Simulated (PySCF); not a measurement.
# C3H7BO4: runs on many settings, part 2 of 3

PySCF 2.14.0. Atoms count from 0.

### Step 4. Indirect couplings: PBE0/def2-SVPD

Job settings and geometry (Å):

```
{"job": {"kind": "j", "xc": "PBE0", "basis": "def2-SVPD", "scf": {"guess": "vsap"}}, "charge": 0, "multiplicity": 1}
O     -2.647562     0.879875    -1.234603
B     -1.886092     0.258392    -0.327181
O     -2.384280    -0.119026     0.867096
C     -0.336010    -0.064080    -0.687695
O      0.193261    -0.986645     0.255440
C      1.597348    -0.826626     0.208623
C      1.798915     0.568438    -0.430368
O      0.489162     1.072579    -0.572307
H     -3.545327     1.057416    -0.946299
H     -1.751548    -0.572589     1.427587
H     -0.212352    -0.493769    -1.705087
H      1.979037    -0.889790     1.229495
H      2.053084    -1.614676    -0.403201
H      2.360566     1.257435     0.200938
H      2.287384     0.481054    -1.410004
```

Method: PBE0/def2-SVPD indirect spin-spin coupling, non-relativistic, gas phase.

Log:

```text
final grid: 127272 points
cycle   1  E = -435.5656602983  dE =  6.350e+00  |g| = 5.120e+00  |ddm| = 4.260e+02
cycle   2  E = -417.1277748538  dE =  1.844e+01  |g| = 9.676e+00  |ddm| = 4.256e+02
cycle   3  E = -441.6548406201  dE = -2.453e+01  |g| = 3.029e+00  |ddm| = 1.373e+01
cycle   4  E = -443.0720169866  dE = -1.417e+00  |g| = 1.542e+00  |ddm| = 3.660e+00
cycle   5  E = -443.5511656906  dE = -4.791e-01  |g| = 3.825e-01  |ddm| = 1.648e+00
cycle   6  E = -443.5755095115  dE = -2.434e-02  |g| = 2.195e-01  |ddm| = 8.205e-01
cycle   7  E = -443.5843236056  dE = -8.814e-03  |g| = 8.498e-02  |ddm| = 2.659e-01
cycle   8  E = -443.5856790120  dE = -1.355e-03  |g| = 1.277e-02  |ddm| = 9.814e-02
cycle   9  E = -443.5857023134  dE = -2.330e-05  |g| = 7.010e-03  |ddm| = 2.473e-02
cycle  10  E = -443.5857112475  dE = -8.934e-06  |g| = 9.503e-04  |ddm| = 9.798e-03
cycle  11  E = -443.5857114449  dE = -1.974e-07  |g| = 2.435e-04  |ddm| = 1.910e-03
cycle  12  E = -443.5857114505  dE = -5.628e-09  |g| = 1.741e-04  |ddm| = 5.159e-04
cycle  13  E = -443.5857114560  dE = -5.482e-09  |g| = 2.871e-05  |ddm| = 2.539e-04
cycle  14  E = -443.5857114562  dE = -1.609e-10  |g| = 7.329e-06  |ddm| = 4.600e-05
converged SCF energy = -443.5857114562

Indirect spin-spin couplings (Hz)
  i      j    bonds     total        FC       PSO       DSO        SD
  0 O    1 B    1    -40.795   -44.716     4.213    -0.156    -0.136
  0 O    3 C    2    -28.577   -28.621     0.075    -0.032         -
  0 O    5 C    4     -1.420    -1.425    -0.033     0.038         -
  0 O    6 C    4     -0.300    -0.301    -0.033     0.033         -
  0 O    8 H    1   -105.295   -94.566   -10.336    -0.394         -
  0 O    9 H    3     -2.551    -2.976    -0.001     0.426         -
  0 O   10 H    3      0.723     0.768     0.009    -0.054         -
  0 O   11 H    5     -0.205    -0.248    -0.108     0.151         -
  1 B    2 O    1    -38.140   -42.445     4.569    -0.162    -0.101
  1 B    3 C    1    156.091   155.393    -0.421     0.459     0.660
  1 B    4 O    2    -10.462   -10.427    -0.002    -0.061     0.028
  1 B    5 C    3      8.584     8.560     0.068    -0.073     0.030
  1 B    6 C    3      8.540     8.517     0.069    -0.071     0.025
  1 B    7 O    2     -8.351    -8.619     0.270    -0.062     0.059
  1 B    8 H    2     -6.025    -4.642    -0.401    -0.892    -0.091
  1 B    9 H    2     -3.287    -1.843    -0.663    -0.717    -0.064
  1 B   10 H    2     -2.667    -2.865    -0.146     0.251     0.094
  1 B   11 H    4     -0.427    -0.340     0.202    -0.286    -0.003
  1 B   12 H    4     -0.461    -0.395     0.243    -0.324     0.015
  1 B   13 H    4     -0.241    -0.175     0.225    -0.290    -0.001
  1 B   14 H    4     -0.551    -0.507     0.232    -0.305     0.028
  2 O    3 C    2     -2.022    -1.971    -0.032    -0.019         -
  2 O    5 C    4      0.294     0.256     0.005     0.033         -
  2 O    6 C    4     -0.154    -0.167    -0.022     0.035         -
  2 O    8 H    3     -1.851    -2.336     0.513    -0.028         -
  2 O    9 H    1   -111.179  -101.310    -9.436    -0.433         -
  2 O   10 H    3     -0.620    -0.634    -0.166     0.180         -
  3 C    4 O    1     26.416    25.770     0.824    -0.178         -
  3 C    5 C    2     -2.387    -2.145    -0.270     0.028         -
  3 C    6 C    2     -2.932    -2.659    -0.304     0.031         -
  3 C    7 O    1     28.830    27.930     1.076    -0.177         -
  3 C    8 H    3     10.869    11.022     0.342    -0.495         -
  3 C    9 H    3      2.399     2.356    -0.247     0.289         -
  3 C   10 H    1    187.332   186.428    -0.534     1.438         -
  3 C   11 H    3      4.703     4.871     0.318    -0.486         -
  3 C   12 H    3      0.196     0.359     0.021    -0.184         -
  3 C   13 H    3      7.071     7.256     0.336    -0.521         -
  3 C   14 H    3     -0.311    -0.144    -0.054    -0.113         -
  4 O    5 C    1     19.897    20.362    -0.315    -0.150         -
  4 O    6 C    2     -1.756    -1.993     0.247    -0.010         -
  4 O    8 H    4     -1.633    -1.697    -0.140     0.204         -
  4 O    9 H    4      1.133     1.318     0.254    -0.439         -
  4 O   10 H    2     -5.416    -5.492     0.072     0.004         -
  4 O   11 H    2     -9.538    -9.083    -0.482     0.027         -
  4 O   12 H    2     -6.289    -5.982    -0.369     0.062         -
  4 O   13 H    3     -2.045    -2.110    -0.141     0.206         -
  4 O   14 H    3      0.050     0.088    -0.232     0.194         -
  5 C    6 C    1     72.581    72.576    -0.265     0.270         -
  5 C    7 O    2     -2.378    -2.670     0.302    -0.010         -
  5 C    8 H    5      0.476     0.578     0.268    -0.370         -
  5 C   10 H    3      1.736     1.787    -0.021    -0.030         -
  5 C   11 H    1    189.790   188.808    -0.049     1.030         -
  5 C   12 H    1    186.313   185.315    -0.039     1.037         -
  5 C   13 H    2     -4.295    -4.207    -0.016    -0.072         -
  5 C   14 H    2     -3.037    -2.889    -0.121    -0.027         -
  6 C    7 O    1     22.399    22.639    -0.092    -0.148         -
  6 C   10 H    3      2.270     2.324    -0.064     0.010         -
  6 C   11 H    2     -4.523    -4.422    -0.036    -0.064         -
  6 C   12 H    2     -3.040    -2.907    -0.098    -0.035         -
  6 C   13 H    1    192.798   191.838    -0.066     1.026         -
  6 C   14 H    1    182.486   181.475    -0.038     1.049         -
  7 O    8 H    4      0.223     0.191    -0.160     0.192         -
  7 O   10 H    2     -4.689    -4.716     0.010     0.017         -
  7 O   11 H    3     -1.304    -1.370    -0.113     0.178         -
  7 O   12 H    3      0.097     0.091    -0.218     0.225         -
  7 O   13 H    2    -10.179    -9.712    -0.499     0.033         -
  7 O   14 H    2     -5.472    -5.178    -0.364     0.071         -
  8 H    9 H    4     -1.106    -0.157     2.076    -3.025         -
  8 H   10 H    4     -1.145    -0.580     1.517    -2.082         -
  8 H   11 H    6     -0.277     0.058     0.885    -1.219         -
  8 H   12 H    6     -0.351    -0.001     0.933    -1.282         -
  8 H   13 H    6     -0.354    -0.024     0.886    -1.216         -
  8 H   14 H    6     -0.333     0.016     0.943    -1.292         -
  9 H   11 H    6      0.151    -0.017    -0.433     0.601         -
  9 H   12 H    6     -0.182    -0.026     0.540    -0.697         -
  9 H   14 H    6     -0.305    -0.013     0.813    -1.105         -
 10 H   11 H    4     -1.028    -0.396     1.587    -2.219         -
 10 H   12 H    4      0.471     0.359    -0.387     0.499         -
 10 H   13 H    4     -1.220    -0.587     1.546    -2.179         -
 10 H   14 H    4      0.570     0.349    -0.667     0.887         -
 11 H   12 H    2    -10.042    -9.535     1.624    -2.130         -
 11 H   13 H    3      5.855     5.674    -0.217     0.398         -
 11 H   14 H    3      4.287     4.957     1.431    -2.101         -
 12 H   13 H    3      2.976     3.581     1.322    -1.928         -
 12 H   14 H    3      6.662     6.400    -0.408     0.670         -
 13 H   14 H    2    -10.155    -9.641     1.629    -2.143         -
```

Run time: 3 min. Hardware: 1 thread, shared host.

The basis is not made for couplings: without tight functions at the nuclei these values are rough.

Couplings of 1 Hz or more, nine at most for each number of bonds, with means over like pairs (isotopes 11B, 13C, 1H, 17O):

```csv
pair,bonds,J (Hz),Fermi contact (Hz),dihedral (°)
C5–H11,1,191.3,190.3,–
C3–H10,1,187.3,186.4,–
C5–H12,1,184.4,183.4,–
B1–C3,1,156.1,155.4,–
O0–H8,1,-108.2,-97.9,–
C5–C6,1,72.6,72.6,–
O0–B1,1,-39.5,-43.6,–
C3–O4,1,27.6,26.9,–
O4–C5,1,21.1,21.5,–
O0–C3,2,-15.3,-15.3,–
H11–H12,2,-10.1,-9.6,–
O4–H11,2,-9.9,-9.4,–
B1–O4,2,-9.4,-9.5,–
O4–H12,2,-5.9,-5.6,–
O4–H10,2,-5.1,-5.1,–
B1–H8,2,-4.7,-3.2,–
C5–H13,2,-4.4,-4.3,–
C5–H14,2,-3.0,-2.9,–
B1–C5,3,8.6,8.5,-158
H12–H14,3,6.7,6.4,5
C3–H8,3,6.6,6.7,–
C3–H11,3,5.9,6.1,140
H11–H13,3,5.9,5.7,5
H11–H14,3,3.6,4.3,128
O0–H9,3,-2.2,-2.7,–
C5–H10,3,2.0,2.1,78
O4–H13,3,-1.7,-1.7,122
H10–H11,4,-1.1,-0.5,–
H8–H9,4,-1.1,-0.2,–
```

The spin-dipole term was solved for some atoms only; pairs without it lack that part.

The response was solved for the nuclei of B, C, H alone, so couplings that need other nuclei can be missing.

Quadrupole couplings from the field gradients of the same density:

```csv
atom,isotope,eQq/h (MHz),η
O7,17O,11.1,0.94
O4,17O,11.0,0.91
O0,17O,-7.558,0.09
O2,17O,-7.073,0.10
B1,11B,3.162,0.27
```

Shifts (PBE0/pcSseg-1, scaled to CDCl3 for protons on carbon, raw for the others) and these couplings together give the proton spectrum at 400 MHz below. Couplings to quadrupolar nuclei are left out.

1H NMR δ 4.97 (br s, 2H), 4.27 (t, J = 1.1 Hz, 1H), 3.91 (m, 2H), 3.69 (m, 2H).

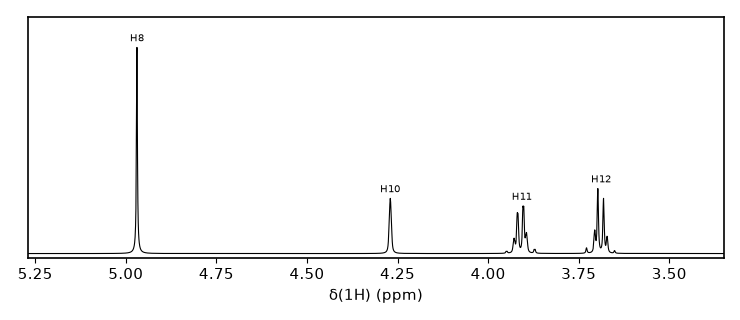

Simulated proton spectrum at 400 MHz, by exact diagonalisation of each spin system; lines 1.2 Hz wide, exchangeable protons uncoupled.

(Part 2 of 3 ends here.)
